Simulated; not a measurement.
# What a change does: single-point calculation on CH₈ClNSi

System: CH₈ClNSi.
Method of run A: RKS PBE0-D4/def2-TZVPP.

The geometry comes from this level: PBE0-D4/def2-TZVP. Text and figures count atoms from 1; the logs count them from 0 in places.

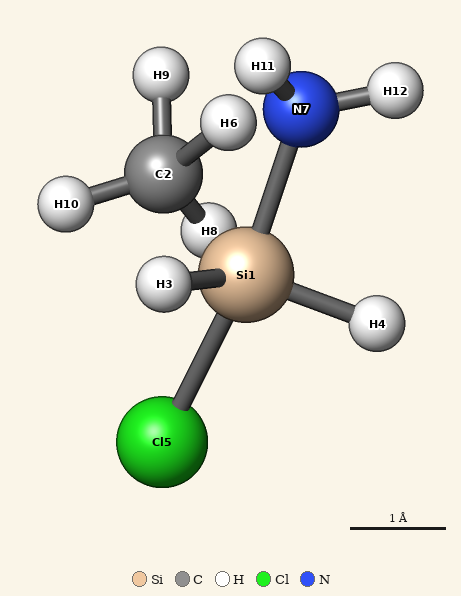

**Figure 1.** The structure as given in the input (ball-and-stick view, seen at a tilt; atoms are numbered from 1 in the order of the input).

### The input, run A
```yaml
crystal:
  periodic: [false, false, false]
  atoms:
    - {symbol: Si, position_ang: [-0.864637, 0.285570, -0.357705]}
    - {symbol: C, position_ang: [0.515738, -1.137723, 0.613310]}
    - {symbol: H, position_ang: [-0.935795, 0.212724, -1.834370]}
    - {symbol: H, position_ang: [-1.597239, 1.198621, 0.549493]}
    - {symbol: Cl, position_ang: [-2.329978, -1.296023, -0.110036]}
    - {symbol: H, position_ang: [0.818343, 0.044503, 0.210077]}
    - {symbol: N, position_ang: [0.686826, 1.351232, -0.368013]}
    - {symbol: H, position_ang: [-0.071278, -1.295194, 1.515777]}
    - {symbol: H, position_ang: [1.577756, -1.132935, 0.906168]}
    - {symbol: H, position_ang: [0.374278, -1.955576, -0.089457]}
    - {symbol: H, position_ang: [1.119310, 1.554132, -1.258360]}
    - {symbol: H, position_ang: [0.706578, 2.170669, 0.223115]}
basis:
  gaussian: {orbitals: def2-TZVPP}
hamiltonian: {xc: pbe0, dispersion: d4}
output: {orbitals: {seedname: orbitals}}
```

Command:
```bash
dft run in.yaml --threads 4 --pin off --events-out ev --progress --plain --max-ram 9574MiB
```

Hardware: 4 threads of Arm Neoverse V2, 23 GiB of memory available, shared host.

### Output (run A)
```
Functional definition: PBE0
  parameter a = 0.25
  parameter kappa = 0.804
  parameter beta = 0.06672455060314922
  exchange = (1 - a)*pbe_x(kappa = kappa, mu = beta*pi^2/3) + a*exact_x
  correlation = pbe_c(beta = beta)
1423 factors; their error is unknown
mean field evaluation 1: about -23039.6248 eV, gradient 6.6e1 eV
mean field evaluation 2: about -23033.5258 eV, gradient 8.1e1 eV
mean field evaluation 4: about -23048.2702 eV, gradient 4.4e0 eV
mean field evaluation 8: about -23048.3142 eV, gradient 5.5e-2 eV
mean field evaluation 16: about -23048.3600 eV, gradient 4.5e-5 eV
mean field -23048.36002768 eV, -847.0116082779 hartree, gradient 4.5e-5 eV, S^2 0.000000; 0 other end points of the search recorded, 0 dependent functions left out
reference -23048.36005885 eV, -847.0116094230 hartree; 26, 26 occupied and 232, 232 virtual orbitals, 1423 factors
Total energy: -23048.57277766 eV, -847.0194266951 hartree
```

The input of run B differs as follows (lines with − go, lines with + come):
```diff
-    - {symbol: Si, position_ang: [-0.864637, 0.285570, -0.357705]}
-    - {symbol: C, position_ang: [0.515738, -1.137723, 0.613310]}
-    - {symbol: H, position_ang: [-0.935795, 0.212724, -1.834370]}
-    - {symbol: H, position_ang: [-1.597239, 1.198621, 0.549493]}
-    - {symbol: Cl, position_ang: [-2.329978, -1.296023, -0.110036]}
-    - {symbol: H, position_ang: [0.818343, 0.044503, 0.210077]}
-    - {symbol: N, position_ang: [0.686826, 1.351232, -0.368013]}
-    - {symbol: H, position_ang: [-0.071278, -1.295194, 1.515777]}
-    - {symbol: H, position_ang: [1.577756, -1.132935, 0.906168]}
-    - {symbol: H, position_ang: [0.374278, -1.955576, -0.089457]}
-    - {symbol: H, position_ang: [1.119310, 1.554132, -1.258360]}
-    - {symbol: H, position_ang: [0.706578, 2.170669, 0.223115]}
+    - {symbol: Si, position_ang: [-1.085591, -0.214169, -0.101402]}
+    - {symbol: C, position_ang: [0.186331, -1.438973, 0.496122]}
+    - {symbol: H, position_ang: [-0.983161, 0.168487, -1.526316]}
+    - {symbol: H, position_ang: [-1.351375, 0.924521, 0.804109]}
+    - {symbol: Cl, position_ang: [-2.885987, -1.293473, -0.035401]}
+    - {symbol: H, position_ang: [1.505958, 1.761092, 0.524333]}
+    - {symbol: N, position_ang: [1.022659, 1.535219, -0.337094]}
+    - {symbol: H, position_ang: [-0.076252, -1.770829, 1.503266]}
+    - {symbol: H, position_ang: [1.192868, -1.022876, 0.510974]}
+    - {symbol: H, position_ang: [0.174058, -2.317523, -0.153030]}
+    - {symbol: H, position_ang: [1.724024, 1.283707, -1.023675]}
+    - {symbol: H, position_ang: [0.576370, 2.384817, -0.661887]}
```

What does this change do to the results?

With the same method and basis, run B lies 54.5 kcal/mol lower. The HOMO goes from −7.42 to −8.00 eV. The LUMO goes from −0.34 to 0.37 eV.

### Output (run B)
```
Functional definition: PBE0
  parameter a = 0.25
  parameter kappa = 0.804
  parameter beta = 0.06672455060314922
  exchange = (1 - a)*pbe_x(kappa = kappa, mu = beta*pi^2/3) + a*exact_x
  correlation = pbe_c(beta = beta)
1423 factors; their error is unknown
mean field evaluation 1: about -23040.9791 eV, gradient 7.0e1 eV
mean field evaluation 2: about -23034.6264 eV, gradient 8.3e1 eV
mean field evaluation 4: about -23050.6649 eV, gradient 3.7e0 eV
mean field evaluation 8: about -23050.6942 eV, gradient 3.3e-2 eV
mean field evaluation 16: about -23050.7399 eV, gradient 2.5e-5 eV
mean field -23050.73994524 eV, -847.0990686349 hartree, gradient 2.5e-5 eV, S^2 0.000000; 0 other end points of the search recorded, 0 dependent functions left out
reference -23050.73997796 eV, -847.0990698374 hartree; 26, 26 occupied and 232, 232 virtual orbitals, 1423 factors
Total energy: -23050.93448442 eV, -847.1062178178 hartree
```

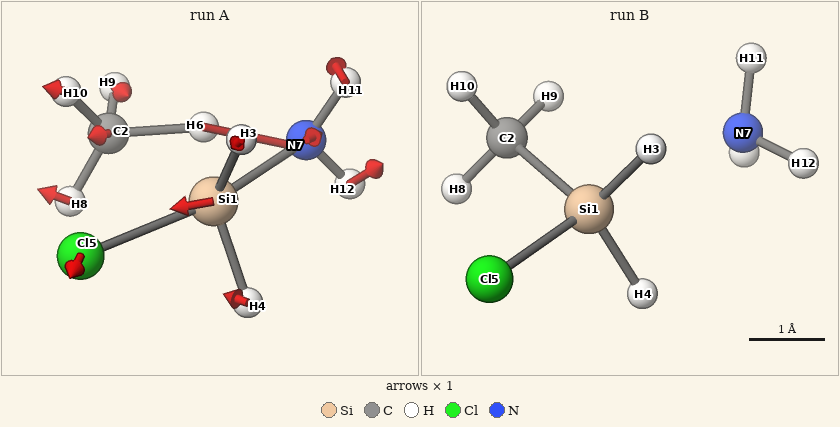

**Figure 2.** The two input geometries at one scale (ball-and-stick view, seen at a tilt). The red arrows on the first give the shifts of the atoms after the best rigid fit, at true length. The atom that moves furthest after the best rigid fit is H6 (1.90 Å). Largest moves by element: H 1.90 Å, Si 0.61 Å, Cl 0.52 Å, C 0.44 Å, N 0.38 Å. Among the contacts that change: C2–H6 1.285 → 3.462 Å, Si1–N7 1.882 → 2.750 Å, H6–N7 1.435 → 1.013 Å, Si1–C2 2.208 → 1.864 Å.

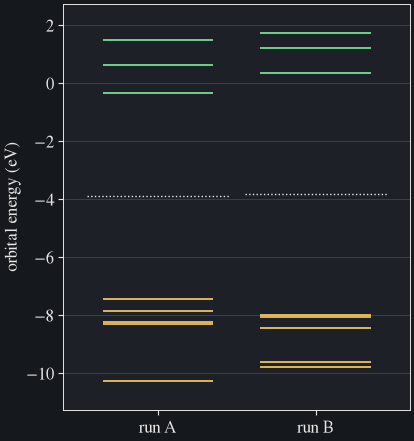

**Figure 3.** The five highest filled and three lowest empty orbital energies of the two runs; the dotted lines part filled from empty levels. The HOMO–LUMO gap is 7.08 eV in run A and 8.37 eV in run B.

### The two runs side by side

| quantity | run A | run B |
| --- | --- | --- |
| outcome | converged | converged |
| total energy (hartree) | −847.019427 | −847.106218 |
| HOMO (eV) | −7.42 | −8.00 |
| LUMO (eV) | −0.34 | 0.37 |
| basis functions | 258 | 258 |
| wall time (shared host) | 2.7 s | 2.5 s |
